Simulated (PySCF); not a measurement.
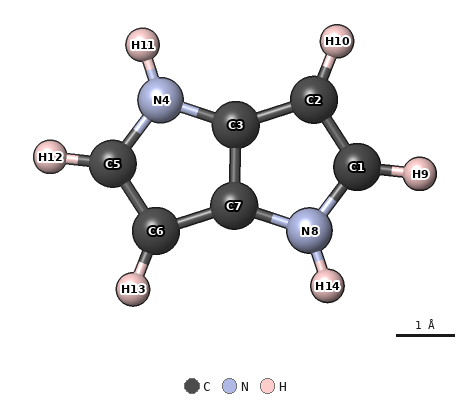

The structure as given in the input (ball-and-stick view, seen at a tilt; atoms are numbered from 1 in the order of the input). Bond lengths as drawn: C–C 1.38 to 1.42 Å, C–H 1.09 Å, C–N 1.37 to 1.38 Å and H–N 1.01 Å.

**C6H6N2: one change and its effect**

System: C6H6N2, SMILES c1cc2[nH]ccc2[nH]1.
Method of run A: TDDFT PBE0/6-31G*, vertical, gas phase, core orbitals frozen in the response (PySCF 2.14.0).

The geometry comes from this level: PBE0-D3(BJ)/def2-SVP. Text and figures count atoms from 1; the logs count them from 0 in places.

### The input, run A
```
{"job": {"kind": "uv", "xc": "PBE0", "basis": "6-31G*"}, "charge": 0, "multiplicity": 1}
C      2.090761    -0.166566     0.019968
C      1.415758     1.041304     0.044110
C      0.037332     0.693284     0.019211
N     -1.234590     1.205001     0.018703
C     -2.130228     0.160546    -0.018296
C     -1.455218    -1.047307    -0.042967
C     -0.076785    -0.699265    -0.018814
N      1.195130    -1.211008    -0.017579
H      3.162264    -0.354776     0.027109
H      1.876883     2.025333     0.075448
H     -1.486173     2.180876     0.042241
H     -3.201735     0.348751    -0.024892
H     -1.916321    -2.031361    -0.073902
H      1.446686    -2.186882    -0.041498
```

The first line tells a small driver script what to run in PySCF; the rest is the geometry in Å.

Hardware: 1 CPU thread, shared host.

### Output (run A)
```
coarse grid: 12360 points
cycle   1  E = -341.3386051720  dE =  1.824e+00  |g| = 4.402e-01  |ddm| = 4.112e+00
cycle   2  E = -341.3257937945  dE =  1.281e-02  |g| = 5.081e-01  |ddm| = 1.152e+00
cycle   3  E = -341.3915505342  dE = -6.576e-02  |g| = 1.033e-01  |ddm| = 6.598e-01
cycle   4  E = -341.3938774311  dE = -2.327e-03  |g| = 2.915e-02  |ddm| = 1.108e-01
cycle   5  E = -341.3940797369  dE = -2.023e-04  |g| = 2.693e-03  |ddm| = 2.875e-02
cycle   6  E = -341.3940808442  dE = -1.107e-06  |g| = 1.638e-03  |ddm| = 3.481e-03
final grid: 121464 points
cycle   7  E = -341.3220222218  dE = -3.379e-05  |g| = 6.983e-03  |ddm| = 2.946e-02
cycle   8  E = -341.3220235677  dE = -1.346e-06  |g| = 6.839e-03  |ddm| = 1.492e-02
cycle   9  E = -341.3220355156  dE = -1.195e-05  |g| = 4.872e-04  |ddm| = 7.285e-03
cycle  10  E = -341.3220355562  dE = -4.065e-08  |g| = 2.798e-04  |ddm| = 6.963e-04
cycle  11  E = -341.3220355751  dE = -1.885e-08  |g| = 4.182e-05  |ddm| = 2.713e-04
cycle  12  E = -341.3220355753  dE = -2.808e-10  |g| = 2.501e-05  |ddm| = 5.866e-05
converged SCF energy = -341.3220355753

Static polarisability (au): isotropic 66.299, principal 26.435 73.041 99.420

Singlet excitations
state   eV       nm        f      main configurations
  1   5.7011    217.5   0.33963   H->L 0.96
  2   5.9531    208.3   0.08479   H-1->L 0.91
  3   6.2844    197.3   0.00000   H->L+1 0.99
  4   6.6525    186.4   0.00008   H->L+3 0.98
  5   6.7645    183.3   0.00000   H->L+2 0.79, H-2->L 0.20
  6   6.9738    177.8   0.00000   H-1->L+1 0.99
  7   7.2994    169.9   0.00135   H-1->L+3 0.98
  8   7.5514    164.2   0.00000   H-1->L+2 0.58, H-2->L 0.35
  9   7.8384    158.2   0.00000   H-2->L 0.43, H-1->L+2 0.38, H->L+2 0.15
 10   7.8719    157.5   0.00040   H->L+5 0.98

Triplet excitations (Tamm-Dancoff, eV): 3.6809 4.7455 5.0707 6.1297
```

Run B used a changed input.

### The two runs side by side

```csv
quantity,run A,run B
outcome,converged,converged
total energy (hartree),−341.322036,−341.454347
HOMO (eV),−4.88,−5.20
LUMO (eV),1.22,0.72
dipole moment (D),0.00,0.00
lowest excitation (eV),5.70,5.41
SCF iterations,12,13
strongest computed line (eV),5.70,5.46
basis functions,124,284
wall time (shared host),17 s,55 s
```

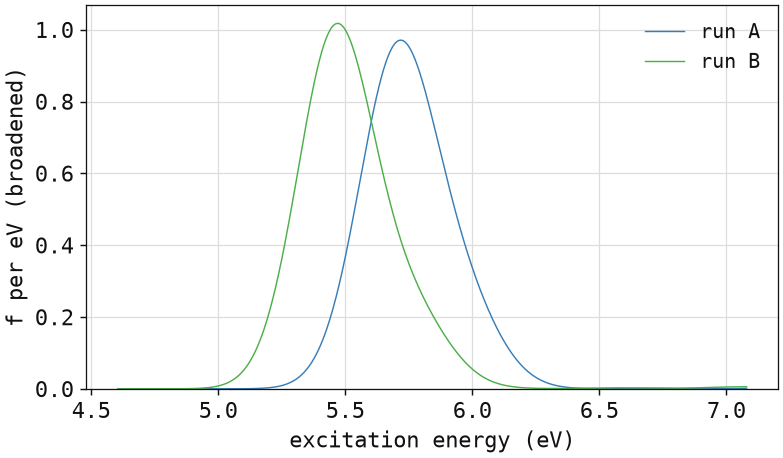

Absorption of the two runs from their computed states, each broadened by a Gaussian of 0.35 eV full width; the range ends where the shorter list of states ends.

What was changed in the input?

The change (lines with − go, lines with + come):
```diff
-"basis": "6-31G*"
+"basis": "def2-TZVP"
```

The total energy of run B is 83.0 kcal/mol lower, which measures the change of settings and not a stability. The HOMO goes from −4.88 to −5.20 eV. The LUMO goes from 1.22 to 0.72 eV. The lowest excitation goes from 5.70 to 5.41 eV. The strongest computed line goes from 5.70 to 5.46 eV (the strongest in each run, whichever transition that is). The SCF takes 13 iterations against 12. The basis functions go from 124 to 284.

### Output (run B)
```
coarse grid: 12360 points
cycle   1  E = -341.4188683444  dE =  1.793e+00  |g| = 4.565e-01  |ddm| = 3.219e+00
cycle   2  E = -341.3915163135  dE =  2.735e-02  |g| = 5.716e-01  |ddm| = 9.608e-01
cycle   3  E = -341.4738799771  dE = -8.236e-02  |g| = 9.827e-02  |ddm| = 6.103e-01
cycle   4  E = -341.4756419190  dE = -1.762e-03  |g| = 4.261e-02  |ddm| = 1.014e-01
cycle   5  E = -341.4760530499  dE = -4.111e-04  |g| = 4.319e-03  |ddm| = 2.974e-02
cycle   6  E = -341.4760560814  dE = -3.032e-06  |g| = 2.272e-03  |ddm| = 4.938e-03
final grid: 121464 points
cycle   7  E = -341.4543334251  dE = -7.343e-05  |g| = 7.498e-03  |ddm| = 1.096e-01
cycle   8  E = -341.4543310453  dE =  2.380e-06  |g| = 8.087e-03  |ddm| = 1.604e-02
cycle   9  E = -341.4543470994  dE = -1.605e-05  |g| = 6.565e-04  |ddm| = 7.419e-03
cycle  10  E = -341.4543471669  dE = -6.758e-08  |g| = 3.534e-04  |ddm| = 7.211e-04
cycle  11  E = -341.4543471958  dE = -2.886e-08  |g| = 8.137e-05  |ddm| = 2.765e-04
cycle  12  E = -341.4543471970  dE = -1.168e-09  |g| = 3.763e-05  |ddm| = 7.999e-05
cycle  13  E = -341.4543471973  dE = -2.807e-10  |g| = 2.682e-06  |ddm| = 2.422e-05
converged SCF energy = -341.4543471973

Static polarisability (au): isotropic 79.661, principal 46.487 81.018 111.477

Singlet excitations
state   eV       nm        f      main configurations
  1   5.4051    229.4   0.00000   H->L+1 0.99
  2   5.4609    227.0   0.36726   H->L 0.96
  3   5.5033    225.3   0.00118   H->L+2 0.99
  4   5.7581    215.3   0.07447   H-1->L 0.92
  5   6.0782    204.0   0.00000   H-1->L+1 0.99
  6   6.1523    201.5   0.00025   H-1->L+2 0.99
  7   6.3924    194.0   0.00000   H->L+3 0.89, H-2->L 0.10
  8   6.5934    188.0   0.00107   H->L+5 0.97
  9   6.6158    187.4   0.00000   H->L+4 0.98
 10   7.0794    175.1   0.00217   H->L+6 0.97

Triplet excitations (Tamm-Dancoff, eV): 3.6176 4.6430 4.9265 5.3467
```
